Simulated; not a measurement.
# Iridium, beta-Sn type under PBE: from relaxation to bulk modulus, part 2 of 2

What does PBE give for iridium in the beta-Sn type structure? We relax it, solve it on a dense k-mesh, then scale the cell to 7 volumes from 88 to 112 % of the relaxed one and try a fit of the equation of state. The start is ferromagnetic. The k-meshes are 14×14×9 for the relaxation; 21×21×14 for the dense run; 21×21×14 for the volumes.

DFT, PBE, plane waves (420 eV) with PAW, scalar-relativistic. Earlier steps stand in the parts before.

### 4 The cell scaled to 88 % of its volume

Contents of input.yaml:

```yaml
crystal:
  lattice:
    - [-2.047859696, 2.38549351, 1.260753356]
    - [2.38549351, -2.047859696, 1.260753356]
    - [2.3999812614, 2.3999812614, -0.6423764072]
  atoms:
    - { symbol: Ir, position: [0.0224366981, 0.9775633019, 0.0], spin: 1.0 }
    - { symbol: Ir, position: [0.7275633019, 0.2724366981, 0.5], spin: 1.0 }
hamiltonian:
  xc: pbe
  pseudopotentials:
    kind: paw
    paw:
      Ir: "pseudopotentials/Ir.paw"
basis:
  ecutwfc: 420
  fft_grid_basis: typed
kpoints:
  mp_grid: { grid: [21, 21, 14], shift: [0, 0, 0] }
magnetization:
  spin_polarized: true
scf:
  occupations: { method: fermi_dirac, width: 0.05 }
output:
  stress: true
```

The log of the run, cut to the lines that bear on the results:

```text
Warning: RAYON_NUM_THREADS=2 ignored (pool sized by the plan → 2); use --threads N
[...]
Pseudopotentials: kind: paw
Pseudopotential: Ir, paw, valence charge 17, recommended cutoff 420 eV (normal), <dir>
Functional definition: PBE
[...]
Crystal: 2 atoms, lattice volume = 27.790 Å³
Basis set: ecut = 420 eV, 541 PW (Γ)
Bands: 22, of which v1, the nominal top of the filled ones, is band 17 counted from 1 (16 counted from 0)
Symmetry: 4 space group operations
Space group: C2/c (ITA 15), of the structure as read, at distance tolerance 3.0e-5 Å
Magnetic group: BNS 15.85 (UNI 92), of the structure as read, at distance tolerance 3.0e-5 Å
k-points: 1628 of 6174
[...]
Starting moments: Σ|m| = 2 μB on 2 of 2 sites
[...]
SCF iter   1: F=—  HF=-23868.915465 eV  |F-HF|=—  |Δ(HF+E_count)|=         —  Δρ=6.29e-2 (↑6.29e-2 ↓3.88e-2)  dr2=4.79e-1  dr2_m=5.31e-1  M=0.196 μB ∫|m|=0.196 μB  β_m=0.30  ethr=1.41e-3  ⟨swp⟩=1.0  Hψ=382539  notcnv=0
[...]
SCF iter   8: F=-23869.208835 eV  HF=-23869.208835 eV  |F-HF|=4.91e-10  |Δ(HF+E_count)|=   3.33e-9  Δρ=1.62e-6 (↑1.61e-6 ↓1.62e-6)  dr2=1.86e-9  dr2_m=1.26e-12  M=0.000 μB ∫|m|=0.000 μB  ethr=1.42e-10  ⟨swp⟩=2.0  Hψ=215496  notcnv=0
[...]
WARN: the starting moments were not kept: the SCF closed with an absolute magnetisation of 9.4e-7 μB, where they sum to 2 μB in size (2 sites). That is at most 0.1 of that sum. Measured as dr2_m measures the in/out step, that magnetisation stands 1.4e-13 eV from none, at or under the [...]
SCF converged after 8 iterations
Magnetization: 0.0000 μB (17.0000 up, 17.0000 down)
Absolute magnetization: 0.0000 μB (∫|ρ↑−ρ↓|, with the PAW one-centre terms)
Spin contamination: 0.0000 ħ² per cell (⟨S²⟩ above its minimum at these occupations)
Per-site moments (μB) at R_I (Å): [(1.9337325617683308e-7, 1.0339845113424961), (1.9337325605703107e-7, 1.0339845113424961)]
Free energy (F): -23869.208835 eV
[...]
E sigma→0 (E₀):  -23869.201803 eV
Entropy (-TS):   -0.014064 eV (-7.032 meV/atom)
Fermi energy:    26.067741 eV
[...]
--- Stress (GPa, compression-positive) ---
       50.600535       4.775635      -0.223915
        4.775635      50.600535      -0.223915
       -0.223915      -0.223915      53.860006
  P = ⅓ Tr σ = 51.6870 GPa (516.870 kbar)
```

Run time: 63 s. Hardware: 2 threads of an Arm CPU, shared host; peak memory 1.5 GiB.

### 5 The cell scaled to 92 % of its volume

input.yaml, as its differences from that of step 4:

```diff
@@ -2,5 +2,5 @@
   lattice:
-    - [-2.047859696, 2.38549351, 1.260753356]
-    - [2.38549351, -2.047859696, 1.260753356]
-    - [2.3999812614, 2.3999812614, -0.6423764072]
+    - [-2.078429273, 2.4211031407, 1.2795733449]
+    - [2.4211031407, -2.078429273, 1.2795733449]
+    - [2.4358071591, 2.4358071591, -0.6519655285]
   atoms:
```

The log of the run, cut to the lines that bear on the results:

```text
Warning: RAYON_NUM_THREADS=2 ignored (pool sized by the plan → 2); use --threads N
[...]
Pseudopotentials: kind: paw
Pseudopotential: Ir, paw, valence charge 17, recommended cutoff 420 eV (normal), <dir>
Functional definition: PBE
[...]
Crystal: 2 atoms, lattice volume = 29.053 Å³
Basis set: ecut = 420 eV, 569 PW (Γ)
Bands: 22, of which v1, the nominal top of the filled ones, is band 17 counted from 1 (16 counted from 0)
Symmetry: 4 space group operations
Space group: C2/c (ITA 15), of the structure as read, at distance tolerance 3.1e-5 Å
Magnetic group: BNS 15.85 (UNI 92), of the structure as read, at distance tolerance 3.1e-5 Å
k-points: 1628 of 6174
[...]
Starting moments: Σ|m| = 2 μB on 2 of 2 sites
[...]
SCF iter   1: F=—  HF=-23869.373873 eV  |F-HF|=—  |Δ(HF+E_count)|=         —  Δρ=6.12e-2 (↑6.12e-2 ↓3.70e-2)  dr2=4.95e-1  dr2_m=5.20e-1  M=0.209 μB ∫|m|=0.209 μB  β_m=0.30  ethr=1.45e-3  ⟨swp⟩=1.0  Hψ=377815  notcnv=0
[...]
SCF iter   8: F=-23869.528392 eV  HF=-23869.528392 eV  |F-HF|=2.76e-10  |Δ(HF+E_count)|=   1.34e-8  Δρ=1.58e-6 (↑1.58e-6 ↓1.54e-6)  dr2=1.71e-9  dr2_m=1.93e-12  M=-0.000 μB ∫|m|=0.000 μB  ethr=1.30e-10  ⟨swp⟩=2.0  Hψ=222041  notcnv=0
[...]
WARN: the starting moments were not kept: the SCF closed with an absolute magnetisation of 1.4e-6 μB, where they sum to 2 μB in size (2 sites). That is at most 0.1 of that sum. Measured as dr2_m measures the in/out step, that magnetisation stands 3.1e-13 eV from none, at or under the [...]
SCF converged after 8 iterations
Magnetization: -0.0000 μB (17.0000 up, 17.0000 down)
Absolute magnetization: 0.0000 μB (∫|ρ↑−ρ↓|, with the PAW one-centre terms)
Spin contamination: 0.0000 ħ² per cell (⟨S²⟩ above its minimum at these occupations)
Per-site moments (μB) at R_I (Å): [(-4.6522303198905773e-7, 1.049419391568368), (-4.6522303218682584e-7, 1.049419391568368)]
Free energy (F): -23869.528392 eV
[...]
E sigma→0 (E₀):  -23869.520871 eV
Entropy (-TS):   -0.015041 eV (-7.521 meV/atom)
Fermi energy:    24.659305 eV
[...]
--- Stress (GPa, compression-positive) ---
       29.515129       2.793712      -0.102441
        2.793712      29.515129      -0.102441
       -0.102441      -0.102441      31.652630
  P = ⅓ Tr σ = 30.2276 GPa (302.276 kbar)
```

Wall time 65 s (2 threads of an Arm CPU, shared host); peak memory 1.6 GiB.

### 6 The cell scaled to 96 % of its volume

input.yaml, as its differences from that of step 5:

```diff
@@ -2,5 +2,5 @@
   lattice:
-    - [-2.078429273, 2.4211031407, 1.2795733449]
-    - [2.4211031407, -2.078429273, 1.2795733449]
-    - [2.4358071591, 2.4358071591, -0.6519655285]
+    - [-2.1081251318, 2.455695002, 1.2978554341]
+    - [2.455695002, -2.1081251318, 1.2978554341]
+    - [2.4706091061, 2.4706091061, -0.6612805803]
   atoms:
```

The log of the run, cut to the lines that bear on the results:

```text
Warning: RAYON_NUM_THREADS=2 ignored (pool sized by the plan → 2); use --threads N
[...]
Pseudopotentials: kind: paw
Pseudopotential: Ir, paw, valence charge 17, recommended cutoff 420 eV (normal), <dir>
Functional definition: PBE
[...]
Crystal: 2 atoms, lattice volume = 30.317 Å³
Basis set: ecut = 420 eV, 605 PW (Γ)
Bands: 22, of which v1, the nominal top of the filled ones, is band 17 counted from 1 (16 counted from 0)
Symmetry: 4 space group operations
Space group: C2/c (ITA 15), of the structure as read, at distance tolerance 3.1e-5 Å
Magnetic group: BNS 15.85 (UNI 92), of the structure as read, at distance tolerance 3.1e-5 Å
k-points: 1628 of 6174
[...]
Starting moments: Σ|m| = 2 μB on 2 of 2 sites
[...]
SCF iter   1: F=—  HF=-23869.639498 eV  |F-HF|=—  |Δ(HF+E_count)|=         —  Δρ=5.95e-2 (↑5.95e-2 ↓3.54e-2)  dr2=5.04e-1  dr2_m=5.08e-1  M=0.222 μB ∫|m|=0.222 μB  β_m=0.30  ethr=1.48e-3  ⟨swp⟩=1.0  Hψ=373450  notcnv=0
[...]
SCF iter   9: F=-23869.697461 eV  HF=-23869.697461 eV  |F-HF|=3.64e-11  |Δ(HF+E_count)|=  2.07e-10  Δρ=3.97e-7 (↑3.81e-7 ↓3.97e-7)  dr2=1.11e-10  dr2_m=4.86e-13  M=0.000 μB ∫|m|=0.000 μB  ethr=5.33e-12  ⟨swp⟩=2.0  Hψ=140226  notcnv=0
[...]
WARN: the starting moments were not kept: the SCF closed with an absolute magnetisation of 8.7e-7 μB, where they sum to 2 μB in size (2 sites). That is at most 0.1 of that sum. Measured as dr2_m measures the in/out step, that magnetisation stands 1.3e-13 eV from none, at or under the [...]
SCF converged after 9 iterations
Magnetization: 0.0000 μB (17.0000 up, 17.0000 down)
Absolute magnetization: 0.0000 μB (∫|ρ↑−ρ↓|, with the PAW one-centre terms)
Spin contamination: 0.0000 ħ² per cell (⟨S²⟩ above its minimum at these occupations)
Per-site moments (μB) at R_I (Å): [(3.612439994297642e-7, 1.0644131228735327), (3.6124399949931854e-7, 1.0644131228735327)]
Free energy (F): -23869.697461 eV
[...]
E sigma→0 (E₀):  -23869.689429 eV
Entropy (-TS):   -0.016063 eV (-8.032 meV/atom)
Fermi energy:    23.366716 eV
[...]
--- Stress (GPa, compression-positive) ---
       12.916449       1.219500      -0.006233
        1.219500      12.916449      -0.006233
       -0.006233      -0.006233      14.160039
  P = ⅓ Tr σ = 13.3310 GPa (133.310 kbar)
```

It took 72 s on 2 threads of an Arm CPU, shared host; peak memory 1.6 GiB.

### 7 The cell scaled to 100 % of its volume

input.yaml, as its differences from that of step 6:

```diff
@@ -2,5 +2,5 @@
   lattice:
-    - [-2.1081251318, 2.455695002, 1.2978554341]
-    - [2.455695002, -2.1081251318, 1.2978554341]
-    - [2.4706091061, 2.4706091061, -0.6612805803]
+    - [-2.1370071472, 2.4893388403, 1.3156364852]
+    - [2.4893388403, -2.1370071472, 1.3156364852]
+    - [2.5044572726, 2.5044572726, -0.6703403441]
   atoms:
```

The log of the run, cut to the lines that bear on the results:

```text
Warning: RAYON_NUM_THREADS=2 ignored (pool sized by the plan → 2); use --threads N
[...]
Pseudopotentials: kind: paw
Pseudopotential: Ir, paw, valence charge 17, recommended cutoff 420 eV (normal), <dir>
Functional definition: PBE
[...]
Crystal: 2 atoms, lattice volume = 31.580 Å³
Basis set: ecut = 420 eV, 631 PW (Γ)
Bands: 22, of which v1, the nominal top of the filled ones, is band 17 counted from 1 (16 counted from 0)
Symmetry: 4 space group operations
Space group: C2/c (ITA 15), of the structure as read, at distance tolerance 3.2e-5 Å
Magnetic group: BNS 15.85 (UNI 92), of the structure as read, at distance tolerance 3.2e-5 Å
k-points: 1628 of 6174
[...]
Starting moments: Σ|m| = 2 μB on 2 of 2 sites
[...]
SCF iter   1: F=—  HF=-23869.755599 eV  |F-HF|=—  |Δ(HF+E_count)|=         —  Δρ=5.79e-2 (↑5.79e-2 ↓3.39e-2)  dr2=5.08e-1  dr2_m=4.96e-1  M=0.236 μB ∫|m|=0.236 μB  β_m=0.30  ethr=1.49e-3  ⟨swp⟩=1.0  Hψ=371972  notcnv=0
[...]
SCF iter   9: F=-23869.748057 eV  HF=-23869.748057 eV  |F-HF|=3.27e-11  |Δ(HF+E_count)|=  2.29e-10  Δρ=4.48e-7 (↑4.37e-7 ↓4.48e-7)  dr2=1.43e-10  dr2_m=3.66e-13  M=0.000 μB ∫|m|=0.000 μB  ethr=6.37e-12  ⟨swp⟩=2.1  Hψ=140892  notcnv=0
[...]
WARN: the starting moments were not kept: the SCF closed with an absolute magnetisation of 7.0e-7 μB, where they sum to 2 μB in size (2 sites). That is at most 0.1 of that sum. Measured as dr2_m measures the in/out step, that magnetisation stands 6.4e-14 eV from none, at or under the [...]
SCF converged after 9 iterations
Magnetization: 0.0000 μB (17.0000 up, 17.0000 down)
Absolute magnetization: 0.0000 μB (∫|ρ↑−ρ↓|, with the PAW one-centre terms)
Spin contamination: 0.0000 ħ² per cell (⟨S²⟩ above its minimum at these occupations)
Per-site moments (μB) at R_I (Å): [(2.642425266572078e-7, 1.0789959366521698), (2.642425268651141e-7, 1.0789959366521698)]
Free energy (F): -23869.748057 eV
[...]
E sigma→0 (E₀):  -23869.739496 eV
Entropy (-TS):   -0.017121 eV (-8.561 meV/atom)
Fermi energy:    22.176469 eV
[...]
--- Stress (GPa, compression-positive) ---
       -0.142732      -0.030469       0.070432
       -0.030469      -0.142732       0.070432
        0.070432       0.070432       0.392437
  P = ⅓ Tr σ = 0.0357 GPa (0.357 kbar)
```

Wall time 79 s (2 threads of an Arm CPU, shared host); peak memory 1.6 GiB.

### 8 The cell scaled to 104 % of its volume

input.yaml, as its differences from that of step 7:

```diff
@@ -2,5 +2,5 @@
   lattice:
-    - [-2.1370071472, 2.4893388403, 1.3156364852]
-    - [2.4893388403, -2.1370071472, 1.3156364852]
-    - [2.5044572726, 2.5044572726, -0.6703403441]
+    - [-2.1651288873, 2.5220970553, 1.332949477]
+    - [2.5220970553, -2.1651288873, 1.332949477]
+    - [2.5374144372, 2.5374144372, -0.6791616234]
   atoms:
```

The log of the run, cut to the lines that bear on the results:

```text
Warning: RAYON_NUM_THREADS=2 ignored (pool sized by the plan → 2); use --threads N
[...]
Pseudopotentials: kind: paw
Pseudopotential: Ir, paw, valence charge 17, recommended cutoff 420 eV (normal), <dir>
Functional definition: PBE
[...]
Crystal: 2 atoms, lattice volume = 32.843 Å³
Basis set: ecut = 420 eV, 643 PW (Γ)
Bands: 22, of which v1, the nominal top of the filled ones, is band 17 counted from 1 (16 counted from 0)
Symmetry: 4 space group operations
Space group: C2/c (ITA 15), of the structure as read, at distance tolerance 3.2e-5 Å
Magnetic group: BNS 15.85 (UNI 92), of the structure as read, at distance tolerance 3.2e-5 Å
k-points: 1628 of 6174
[...]
Starting moments: Σ|m| = 2 μB on 2 of 2 sites
[...]
SCF iter   1: F=—  HF=-23869.755522 eV  |F-HF|=—  |Δ(HF+E_count)|=         —  Δρ=5.62e-2 (↑5.62e-2 ↓3.25e-2)  dr2=5.06e-1  dr2_m=4.85e-1  M=0.251 μB ∫|m|=0.251 μB  β_m=0.30  ethr=1.49e-3  ⟨swp⟩=1.0  Hψ=370033  notcnv=0
[...]
SCF iter   9: F=-23869.705526 eV  HF=-23869.705526 eV  |F-HF|=5.09e-11  |Δ(HF+E_count)|=  8.51e-10  Δρ=3.17e-7 (↑3.06e-7 ↓3.17e-7)  dr2=9.81e-11  dr2_m=3.82e-13  M=0.000 μB ∫|m|=0.000 μB  ethr=4.07e-12  ⟨swp⟩=1.1  Hψ=201181  notcnv=0
[...]
WARN: the starting moments were not kept: the SCF closed with an absolute magnetisation of 5.0e-7 μB, where they sum to 2 μB in size (2 sites). That is at most 0.1 of that sum. Measured as dr2_m measures the in/out step, that magnetisation stands 3.2e-14 eV from none, at or under the [...]
SCF converged after 9 iterations
Magnetization: 0.0000 μB (17.0000 up, 17.0000 down)
Absolute magnetization: 0.0000 μB (∫|ρ↑−ρ↓|, with the PAW one-centre terms)
Spin contamination: 0.0000 ħ² per cell (⟨S²⟩ above its minimum at these occupations)
Per-site moments (μB) at R_I (Å): [(1.5444895270058116e-7, 1.0931948799316757), (1.544489529147575e-7, 1.0931948799316757)]
Free energy (F): -23869.705526 eV
[...]
E sigma→0 (E₀):  -23869.696424 eV
Entropy (-TS):   -0.018202 eV (-9.101 meV/atom)
Fermi energy:    21.077073 eV
[...]
--- Stress (GPa, compression-positive) ---
      -10.394625      -1.021336       0.131500
       -1.021336     -10.394625       0.131500
        0.131500       0.131500     -10.419389
  P = ⅓ Tr σ = -10.4029 GPa (-104.029 kbar)
```

It took 77 s on 2 threads of an Arm CPU, shared host; peak memory 1.7 GiB.

### 9 The cell scaled to 108 % of its volume

input.yaml, as its differences from that of step 8:

```diff
@@ -2,5 +2,5 @@
   lattice:
-    - [-2.1651288873, 2.5220970553, 1.332949477]
-    - [2.5220970553, -2.1651288873, 1.332949477]
-    - [2.5374144372, 2.5374144372, -0.6791616234]
+    - [-2.1925384918, 2.554025724, 1.3498240466]
+    - [2.554025724, -2.1925384918, 1.3498240466]
+    - [2.5695370174, 2.5695370174, -0.6877595187]
   atoms:
```

The log of the run, cut to the lines that bear on the results:

```text
Warning: RAYON_NUM_THREADS=2 ignored (pool sized by the plan → 2); use --threads N
[...]
Pseudopotentials: kind: paw
Pseudopotential: Ir, paw, valence charge 17, recommended cutoff 420 eV (normal), <dir>
Functional definition: PBE
[...]
Crystal: 2 atoms, lattice volume = 34.106 Å³
Basis set: ecut = 420 eV, 667 PW (Γ)
Bands: 22, of which v1, the nominal top of the filled ones, is band 17 counted from 1 (16 counted from 0)
Symmetry: 4 space group operations
Space group: C2/c (ITA 15), of the structure as read, at distance tolerance 3.2e-5 Å
Magnetic group: BNS 15.85 (UNI 92), of the structure as read, at distance tolerance 3.2e-5 Å
k-points: 1628 of 6174
[...]
Starting moments: Σ|m| = 2 μB on 2 of 2 sites
[...]
SCF iter   1: F=—  HF=-23869.665363 eV  |F-HF|=—  |Δ(HF+E_count)|=         —  Δρ=5.45e-2 (↑5.45e-2 ↓3.13e-2)  dr2=5.00e-1  dr2_m=4.73e-1  M=0.266 μB ∫|m|=0.267 μB  β_m=0.30  ethr=1.47e-3  ⟨swp⟩=1.0  Hψ=368713  notcnv=0
[...]
SCF iter   9: F=-23869.590004 eV  HF=-23869.590004 eV  |F-HF|=4.37e-11  |Δ(HF+E_count)|=  9.60e-10  Δρ=3.22e-7 (↑3.22e-7 ↓3.19e-7)  dr2=1.09e-10  dr2_m=6.89e-13  M=-0.000 μB ∫|m|=0.000 μB  ethr=4.45e-12  ⟨swp⟩=1.1  Hψ=193022  notcnv=0
[...]
WARN: the starting moments were not kept: the SCF closed with an absolute magnetisation of 7.7e-7 μB, where they sum to 2 μB in size (2 sites). That is at most 0.1 of that sum. Measured as dr2_m measures the in/out step, that magnetisation stands 1.2e-13 eV from none, at or under the [...]
SCF converged after 9 iterations
Magnetization: -0.0000 μB (17.0000 up, 17.0000 down)
Absolute magnetization: 0.0000 μB (∫|ρ↑−ρ↓|, with the PAW one-centre terms)
Spin contamination: 0.0000 ħ² per cell (⟨S²⟩ above its minimum at these occupations)
Per-site moments (μB) at R_I (Å): [(-1.1810668512304792e-7, 1.107034258971258), (-1.1810668495197912e-7, 1.107034258971258)]
Free energy (F): -23869.590004 eV
[...]
E sigma→0 (E₀):  -23869.580351 eV
Entropy (-TS):   -0.019305 eV (-9.653 meV/atom)
Fermi energy:    20.058656 eV
[...]
--- Stress (GPa, compression-positive) ---
      -18.409499      -1.805159       0.180065
       -1.805159     -18.409499       0.180065
        0.180065       0.180065     -18.875846
  P = ⅓ Tr σ = -18.5649 GPa (-185.649 kbar)
```

Run time: 79 s. Hardware: 2 threads of an Arm CPU, shared host; peak memory 1.7 GiB.

### 10 The cell scaled to 112 % of its volume

input.yaml, as its differences from that of step 9:

```diff
@@ -2,5 +2,5 @@
   lattice:
-    - [-2.1925384918, 2.554025724, 1.3498240466]
-    - [2.554025724, -2.1925384918, 1.3498240466]
-    - [2.5695370174, 2.5695370174, -0.6877595187]
+    - [-2.2192794015, 2.5851754491, 1.3662869379]
+    - [2.5851754491, -2.2192794015, 1.3662869379]
+    - [2.6008759233, 2.6008759233, -0.6961476566]
   atoms:
```

The log of the run, cut to the lines that bear on the results:

```text
Warning: RAYON_NUM_THREADS=2 ignored (pool sized by the plan → 2); use --threads N
[...]
Pseudopotentials: kind: paw
Pseudopotential: Ir, paw, valence charge 17, recommended cutoff 420 eV (normal), <dir>
Functional definition: PBE
[...]
Crystal: 2 atoms, lattice volume = 35.369 Å³
Basis set: ecut = 420 eV, 679 PW (Γ)
Bands: 22, of which v1, the nominal top of the filled ones, is band 17 counted from 1 (16 counted from 0)
Symmetry: 4 space group operations
Space group: C2/c (ITA 15), of the structure as read, at distance tolerance 3.3e-5 Å
Magnetic group: BNS 15.85 (UNI 92), of the structure as read, at distance tolerance 3.3e-5 Å
k-points: 1628 of 6174
[...]
Starting moments: Σ|m| = 2 μB on 2 of 2 sites
[...]
SCF iter   1: F=—  HF=-23869.505486 eV  |F-HF|=—  |Δ(HF+E_count)|=         —  Δρ=5.28e-2 (↑5.28e-2 ↓3.02e-2)  dr2=4.90e-1  dr2_m=4.61e-1  M=0.283 μB ∫|m|=0.284 μB  β_m=0.30  ethr=1.44e-3  ⟨swp⟩=1.0  Hψ=367668  notcnv=0
[...]
SCF iter  10: F=-23869.417574 eV  HF=-23869.417574 eV  |F-HF|=3.64e-12  |Δ(HF+E_count)|=  1.46e-11  Δρ=6.93e-8 (↑6.31e-8 ↓6.93e-8)  dr2=5.22e-12  dr2_m=8.57e-15  M=-0.000 μB ∫|m|=0.000 μB  ethr=1.00e-12  ⟨swp⟩=1.0  Hψ=197200  notcnv=0
[...]
WARN: the starting moments were not kept: the SCF closed with an absolute magnetisation of 1.0e-7 μB, where they sum to 2 μB in size (2 sites). That is at most 0.1 of that sum. Measured as dr2_m measures the in/out step, that magnetisation stands 2.9e-15 eV from none, at or under the [...]
SCF converged after 10 iterations
Magnetization: -0.0000 μB (17.0000 up, 17.0000 down)
Absolute magnetization: 0.0000 μB (∫|ρ↑−ρ↓|, with the PAW one-centre terms)
Spin contamination: 0.0000 ħ² per cell (⟨S²⟩ above its minimum at these occupations)
Per-site moments (μB) at R_I (Å): [(-2.5524210012169347e-8, 1.1205360074084707), (-2.5524210177341212e-8, 1.1205360074084707)]
Free energy (F): -23869.417574 eV
[...]
E sigma→0 (E₀):  -23869.407357 eV
Entropy (-TS):   -0.020435 eV (-10.218 meV/atom)
Fermi energy:    19.112748 eV
[...]
--- Stress (GPa, compression-positive) ---
      -24.634870      -2.422686       0.218505
       -2.422686     -24.634870       0.218505
        0.218505       0.218505     -25.448383
  P = ⅓ Tr σ = -24.9060 GPa (-249.060 kbar)
```

Wall time 86 s (2 threads of an Arm CPU, shared host); peak memory 1.8 GiB.

### 11 Fitting the volumes

All volumes keep the relaxed shape and fractional coordinates.

```tsv
V (Å³/atom)	E − E₀ (meV/atom)	P from the stress (GPa)	P from the fit (GPa)
13.895	268.8	51.69	51.73
14.527	109.3	30.23	30.15
15.158	25.0	13.33	13.24
15.790	-0.1	0.04	-0.02
16.422	21.5	-10.40	-10.45
17.053	79.5	-18.56	-18.63
17.685	166.0	-24.91	-25.04
```

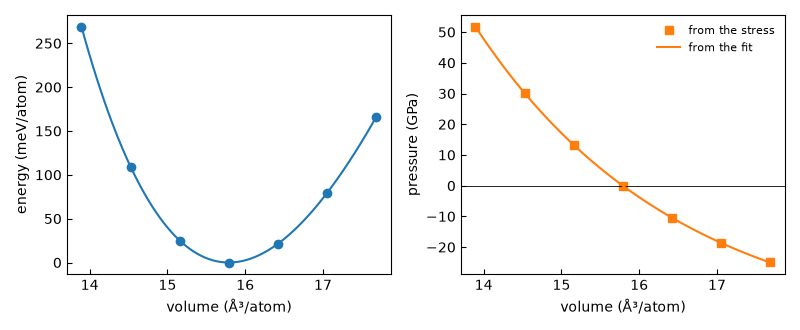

Energy and pressure against volume; the lines are the Birch-Murnaghan fit.

Fit (Birch-Murnaghan, third order): V₀ = 15.789 Å³/atom, B₀ = 293 GPa, B₀′ = 5.0, largest residual 0.07 meV/atom.

The fit is made to E(σ → 0), while the stress belongs to the free energy F; that is one source of the offset between the two pressures.

### 12 Summary of results

This closing draws on all 2 parts.

| quantity | value |
| --- | --- |
| space group (spins left aside) | Cmcm (No. 63) |
| conventional cell | a = 2.678 Å, b = 6.543 Å, c = 3.605 Å |
| volume | 15.790 Å³/atom |
| shortest distance | 2.616 Å |
| gap on the mesh | none (levels filled in part) |
| magnetic state | non-magnetic |
| relative to fcc | +443 meV/atom |
| V₀, B₀, B₀′ | 15.789 Å³/atom, 293 GPa, 5.0 |

**Reading.** The relaxation enlarged the cell by 6.3 % in volume. What began as beta-Sn type has relaxed into Cmcm. What follows belongs to that structure, not to the type named at the start. The mesh has less symmetry than the lattice, which may have let the distortion in. It lies 443 meV/atom above the element's reference form at the same level (fcc, from a run of its own), so it is far from stable. The moments die out: the run ends non-magnetic. Levels at the Fermi energy are filled in part, as in a metal. B₀ comes out at 293 GPa, among the stiffest elements; letting shape and positions relax at each volume could only lower it.

Hardware used for the timed runs behind this: 2 threads of Arm Neoverse V1. The machines were shared, and the program was a development build.
